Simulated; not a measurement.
## Run report: EuSb, single-point calculation

The run: single-point calculation of EuSb (F-43m, 2 atoms in the cell). Method and program: DFT LDA+U, scalar-relativistic, plane waves, PAW, Ueff = 4 eV on Eu f, spin-polarised.

The structure was built on a prototype by a generator; it need not be a known phase. Figures and captions count atoms from 1; the log counts them from 0 in places.

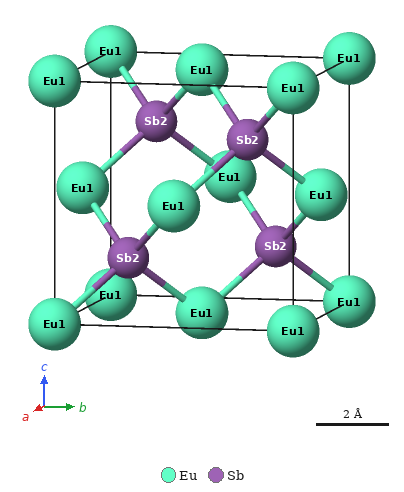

Figure 1. The input geometry (ball-and-stick view of the cell 4 times as large as that of the calculation, set on its symmetry axes, seen slightly off an axis; atoms are numbered from 1 in the order of the input). An atom can appear more than once, as a periodic image. Near neighbours in the periodic cell (some may lie outside the picture): Eu has 4 Sb at 2.96 Å; Sb has 4 Eu at 2.96 Å.

### The input
```yaml
crystal:
  lattice:
    - [0.0, 3.4158120386, 3.4158120386]
    - [3.4158120386, 0.0, 3.4158120386]
    - [3.4158120386, 3.4158120386, 0.0]
  atoms:
    - { symbol: Eu, position: [0.0, 0.0, 0.0], spin: 6.0 }
    - { symbol: Sb, position: [0.25, 0.25, 0.25] }
basis:
  ecutwfc: 420
  ecutrho_ratio: 4
kpoints:
  mp_grid: { grid: [8, 8, 8] }
hamiltonian:
  xc: lda
  hubbard: { sites: [{ species: Eu, l: f, u_eff: 4.0 }] }
scf:
  occupations: { method: gaussian, width: 0.05 }
  lower_state_search: "off"
output:
  forces: true
  stress: true
  eigenvalues: true
  populations: true
  hubbard: { sites: [{ species: Eu, l: f }] }
magnetization:
  spin_polarized: true
checkpoint:
  read: start.run
  write: ck
  compress: false
  write_wavefunctions: false
  write_every: 100000
```

Run on 4 threads of Arm Neoverse V2, 24 GiB of memory available, shared host.

Launched with:
```bash
dft run input.yaml --threads 4 --pin off --max-ram 9216MiB --backend cpu --events-out ev --progress --plain --runs-dir out
```

### Output
```
Eu: projections on atomic orbitals take those of the free atom [Kr 4d10] 4f7 5s2 5p6 5d0 6s2, of charge +0.00 (hamiltonian.pseudopotentials.projection_atoms); the dataset's partial waves leave at most 1.0e-3 of an orbital's norm unspanned inside its sphere
Sb: projections on atomic orbitals take those of the free atom [Kr] 4d10 5s2 5p3, of charge +0.00 (hamiltonian.pseudopotentials.projection_atoms); the dataset's partial waves leave at most 3.6e-6 of an orbital's norm unspanned inside its sphere
Engine: dft, aarch64-unknown-linux-gnu
Pseudopotentials: kind: paw
Pseudopotential: Eu, paw, valence charge 17, recommended cutoff 420 eV (normal), Eu.paw
Pseudopotential: Sb, paw, valence charge 15, recommended cutoff 420 eV (normal), Sb.paw
Functional definition: SPW92
  exchange = slater_x
  correlation = pw_c
Crystal: 2 atoms, lattice volume = 79.710 Å³
Basis set: ecut = 420 eV, 1471 PW (Γ)
Bands: 23, of which v1, the nominal top of the filled ones, is band 16 counted from 1 (15 counted from 0)
Symmetry: 24 space group operations
Space group: F-43m (ITA 216), of the structure as read, at distance tolerance 4.3e-5 Å
Magnetic group: BNS 216.74 (UNI 1576), of the structure as read, at distance tolerance 4.3e-5 Å
k-points: 29 of 512 (time reversal used)
Non-local potential: Eu, projectors of the file, l = 0: 3, l = 1: 2, l = 2: 2, l = 3: 3
Non-local potential: Sb, projectors of the file, l = 0: 2, l = 1: 2, l = 2: 2, l = 3: 2
PAW form: soft (Blöchl's): semilocal exchange-correlation on the pseudo side does not see the compensation charge
PAW frozen core: Eu, regenerated for the run's functional, and the local potential with it (the file was generated under x = pbe(κ = 0.804, μ = 0.2195149727645171), c = pbe(β = 0.06672455060314922))
PAW frozen core: Sb, regenerated for the run's functional, and the local potential with it (the file was generated under x = pbe(κ = 0.804, μ = 0.2195149727645171), c = pbe(β = 0.06672455060314922))
PAW one-centre angular grid: Eu, 590 points (default); XC on 64 Gauss nodes
PAW one-centre angular grid: Sb, 590 points (default); XC on 64 Gauss nodes
Initial density: read from a saved state, or passed on in memory by an earlier SCF of this step, an earlier step, the calling program or the single point that the run made first
Stability of the state it starts from, as read at its close in the collinear treatment: not read negative (Ritz values of 1 − χ₀K, real part plus size of imaginary part, from 0.23 to 0.35, by its mixing steps under the symmetry group of the SCF that read it); nothing settles its magnetic order
Starting moments: Σ|m| = 6 μB on 1 of 2 sites; this step starts from the density that it was given
Initial wavefunctions: pseudopotential atomic-orbital guess
Functional: x = slater, c = lda
iter 1 solved again at ethr=5.46e-6 eV; its pass at ethr=3.10e-3 eV (dr2=1.75e-3 eV) is discarded
SCF iter   1: F=—  HF=-14901.414249 eV  |F-HF|=—  |Δ(HF+E_count)|=         —  Δρ=1.42e-3 (↑1.42e-3 ↓8.93e-4)  dr2=1.45e-3  dr2_m=7.55e-4  M=6.637 μB ∫|m|=7.051 μB  β_m=0.30  ethr=5.46e-6  ⟨swp⟩=2.6  Hψ=9022  notcnv=0
preconditioner: auto → Kerker (q_TF=auto, 2.343 Å⁻¹)  [metal: Δε(μ)=0.037 eV  Ē_g=11.614 eV  σ=0.050 eV  W_gap=0.40  n_scr=14 (ndim 8)  ℏωp=18.6 eV  f_vac=0.086  D(μ)=3.53/eV (n_scr^D=26)]
spin=Collinear: Kerker preconditioning applied to the charge; magnetization (m = ρ↑ − ρ↓) channel mixes plain (no charge-response kernel on spin).
SCF iter   2: F=—  HF=-14901.414485 eV  |F-HF|=—  |Δ(HF+E_count)|=   2.36e-4  Δρ=7.21e-4 (↑7.21e-4 ↓6.31e-4)  dr2=7.57e-5  dr2_m=3.09e-4  M=6.636 μB ∫|m|=7.038 μB  β_m=0.30  ethr=4.52e-6  ⟨swp⟩=2.0  Hψ=1782  notcnv=0
SCF iter   3: F=—  HF=-14901.414701 eV  |F-HF|=—  |Δ(HF+E_count)|=   2.16e-4  Δρ=6.14e-4 (↑6.14e-4 ↓6.02e-4)  dr2=1.44e-4  dr2_m=2.53e-4  M=6.651 μB ∫|m|=7.036 μB  β_m=0.21  ethr=2.37e-7  ⟨swp⟩=2.4  Hψ=2167  notcnv=0
SCF iter   4: F=—  HF=-14901.415111 eV  |F-HF|=—  |Δ(HF+E_count)|=   4.10e-4  Δρ=3.91e-4 (↑3.91e-4 ↓3.85e-4)  dr2=2.28e-5  dr2_m=1.06e-4  M=6.671 μB ∫|m|=7.024 μB  β_m=0.54  ethr=2.37e-7  ⟨swp⟩=2.6  Hψ=2085  notcnv=0
SCF iter   5: F=—  HF=-14901.415481 eV  |F-HF|=—  |Δ(HF+E_count)|=   3.71e-4  Δρ=7.15e-5 (↑7.15e-5 ↓6.30e-5)  dr2=1.80e-6  dr2_m=3.05e-6  M=6.719 μB ∫|m|=7.004 μB  β_m=0.65  ethr=7.11e-8  ⟨swp⟩=2.5  Hψ=2333  notcnv=0
SCF iter   6: F=—  HF=-14901.415492 eV  |F-HF|=—  |Δ(HF+E_count)|=   1.03e-5  Δρ=3.08e-5 (↑3.08e-5 ↓1.15e-5)  dr2=5.89e-7  dr2_m=2.54e-7  M=6.728 μB ∫|m|=7.000 μB  β_m=0.83  ethr=5.63e-9  ⟨swp⟩=2.1  Hψ=2227  notcnv=0
SCF iter   7: F=—  HF=-14901.415492 eV  |F-HF|=—  |Δ(HF+E_count)|=   2.60e-7  Δρ=1.03e-5 (↑1.03e-5 ↓2.76e-6)  dr2=1.43e-7  dr2_m=1.61e-8  M=6.730 μB ∫|m|=7.000 μB  β_m=0.91  ethr=1.84e-9  ⟨swp⟩=2.1  Hψ=1979  notcnv=0
SCF iter   8: F=-14901.415492 eV  HF=-14901.415492 eV  |F-HF|=1.91e-8  |Δ(HF+E_count)|=   9.83e-9  Δρ=6.63e-6 (↑6.63e-6 ↓2.39e-6)  dr2=3.54e-8  dr2_m=9.66e-9  M=6.730 μB ∫|m|=7.000 μB  ethr=3.13e-10  ⟨swp⟩=6.1  Hψ=5693  notcnv=0
SCF 1 converged in 8 iterations: F = -14901.415492 eV  dr2 = 3.54e-8
  greatest PAW one-centre occupation: 1.001 electrons in one spin orbital (limit 2), on the Eu atom at site 0 (counted from 0), in its partial waves of l = 0
```

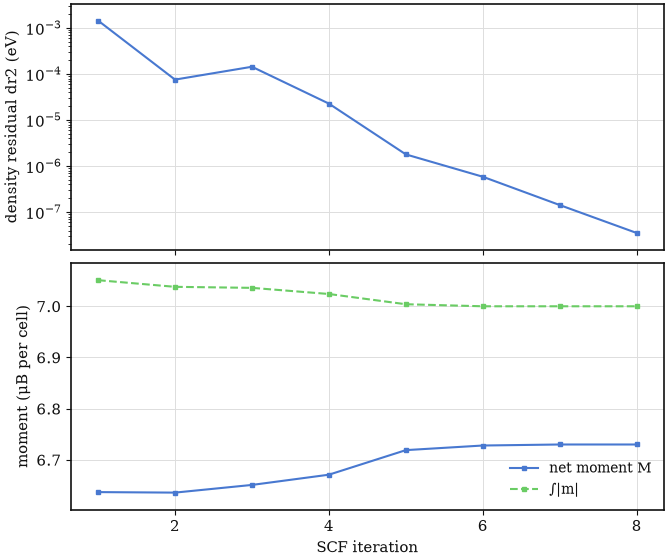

Figure 2. Convergence of the self-consistent field: density residual dr2 and magnetic moment against the SCF iteration. The residual falls almost steadily, with no more than small rises. The net moment stays at 6.7 μB per cell.

```
SCF converged after 8 iterations
Magnetization: 6.7297 μB (19.3648 up, 12.6352 down)
Absolute magnetization: 7.0006 μB (∫|ρ↑−ρ↓|, with the PAW one-centre terms)
Spin contamination: 0.2004 ħ² per cell (⟨S²⟩ above its minimum at these occupations)
Per-site moments (μB) at R_I (Å): [(6.732729165486927, 1.2202492499918787), (-0.0928383552768871, 1.2202492499918787)]
Free energy (F): -14901.415492 eV
Harris-Foulkes:  -14901.415492 eV  (|F-HF|=1.91e-8)
Internal energy: -14901.410257 eV  (E = F + TS)
E sigma→0 (E₀):  -14901.412875 eV
Entropy (-TS):   -0.005235 eV (-2.617 meV/atom)
Fermi energy:    6.467097 eV
--- Per-component energies (eV) ---
  E_band       = -275.168722
  E_kinetic    = 565.112619
  E_local      = -4290.495781  (includes V_loc(G=0)·N_el)
  E_nonlocal   = 846.398637
  E_hartree    = 1820.866087
  E_xc         = -314.563689
  E_vxc        = -301.122968  (∫ρ·V_xc dr)
  E_hubbard    = 0.305710  (on-site DFT+U / exact-exchange correction)
  E_vhub       = -13.130443  (the Hubbard potential's part of the band-sum identity)
  E_paw        = -10616.065386  (= ΣΔE_a)
  E_vpaw       = -723.669085  (= ΣTr[D̂ρ^β])
  E_aug_tail   = -0.000002  (compensation charges beyond the density's cutoff)
  E_ewald      = -2914.662163
  E_core_change = 1.693712  (= ΣΔE_core)
  E_smearing   = -0.005235  (= −TS)
  E_closure    = -0.000000  (closes the sum)
  Σ components = -14901.415492   (vs F -14901.415492, Δ=0.00e0)
--- Forces (eV/Å), atoms counted from 1 ---
  atom   1  Eu     0.00000000    -0.00000000     0.00000000
  atom   2  Sb    -0.00000000     0.00000000     0.00000000
  max |Σ_I F_I| component: 2.27e-16 eV/Å
--- Stress (GPa, compression-positive) ---
        3.551566       0.000000      -0.000000
        0.000000       3.551566      -0.000000
       -0.000000      -0.000000       3.551566
  P = ⅓ Tr σ = 3.5516 GPa (35.516 kbar)
--- Band table (eV; the first three rows and the last of 58) ---
  k-point 0 ↑: bands = ["-33.4895", "-20.8386", "-20.8386", "-20.8386", "-20.8107", "-20.8107", "-12.3206", "-12.3206", "-12.3206", "-1.9881", "5.3196", "5.3196", "5.3196", "5.5650", "5.7637", "5.7637", "5.7637", "6.1113", "6.1113", "6.1113", "9.4059", "9.8967", "9.8967"]
  k-point 1 ↑: bands = ["-33.4894", "-20.8383", "-20.8383", "-20.8373", "-20.8107", "-20.8107", "-12.3384", "-12.3232", "-12.3232", "-1.8983", "5.2225", "5.3376", "5.3376", "5.5772", "5.7436", "5.7436", "5.7640", "5.9431", "6.1668", "6.1668", "9.7955", "9.7955", "9.9138"]
  k-point 2 ↑: bands = ["-33.4888", "-20.8376", "-20.8376", "-20.8342", "-20.8107", "-20.8107", "-12.3809", "-12.3293", "-12.3293", "-1.6767", "4.9788", "5.3806", "5.3806", "5.6022", "5.7132", "5.7132", "5.7457", "5.7648", "6.2657", "6.2657", "9.7277", "9.7277", "10.7390"]
  k-point 28 ↓: bands = ["-30.5921", "-20.8567", "-20.8558", "-20.8485", "-20.8335", "-20.8326", "-10.3307", "-10.2360", "-10.2185", "-1.0452", "5.4072", "5.4341", "6.6549", "8.6221", "10.4199", "11.2192", "11.7119", "13.0664", "13.8548", "13.8701", "13.9216", "13.9379", "13.9771"]
Occupation matrices written to [file]
--- Löwdin populations: 2 sites ---
  site symbol       q [e]    m [muB]
     0     Eu     17.0189     6.9175
     1     Sb     14.9554    -0.1928
  spilling = 0.000802 (of n_electrons = 32.000000)
--- Occupation matrices: 1 shell (run DFT+U table (all-electron-ortho-atomic); ε = 3.38e-3) ---
  Eu0 f_4F: site group Td (-43m)
  Eu0 f_4F up     Tr n = 6.8570  λ = 0.966 0.966 0.966 0.989 0.989 0.989 0.992  [3× z(x2-y2) 0.33 (T1 1.00) T1(1.00) | 4× z3 0.25 (T2 0.75) T2(0.75)]
  Eu0 f_4F dn     Tr n = 0.0138  λ = 0.002 0.002 0.002 0.002 0.002 0.002 0.003  [7× z3 0.14 (T1 0.43) T1(0.43)]
  Tr n, λ and their labels are of the run-group-symmetrised matrices; stabiliser: 24 of 48 elements of G0×{1,Θ} (closed), max defect 3.8e-15 at τ = 7.2e-4
```

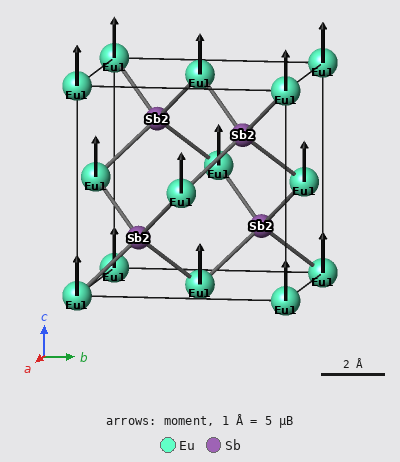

Figure 3. Magnetic moments of the sites as black arrows (ball-and-stick view of the cell 4 times as large as that of the calculation, set on its symmetry axes, seen slightly off an axis; atoms are numbered from 1 in the order of the input); small moments hardly show. The run is collinear, so the axis drawn is arbitrary. Site moments: Eu1 (6.73 μB); Sb2 (−0.09 μB). They are counted near the atoms and needn't add up to the moment of the cell.

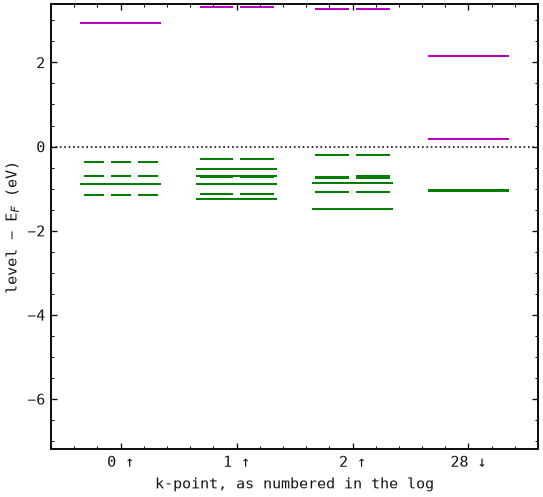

Figure 4. Kohn–Sham levels near the Fermi level (dotted) at the few k-points that the log prints; levels within 0.02 eV of each other stand side by side. The system is metallic on the full mesh.

### Results in brief

```tsv
quantity	value
outcome	converged
space group (tolerance 0.01 Å)	F-43m (216)
electrons treated	32
free energy	−14901.4155 eV
Fermi energy	6.467 eV
gap on the k-point mesh	none (metallic)
net moment of the cell	6.73 μB
integrated absolute moment	7.00 μB
pressure	3.55 GPa
largest force (length of the vector)	under 0.001 eV/Å
wall time	3.9 s (CPU time 14 s)
peak memory	0.49 GiB
```

### Remarks

DFT+U on an f shell has many self-consistent states, and spin–orbit coupling is left out here.
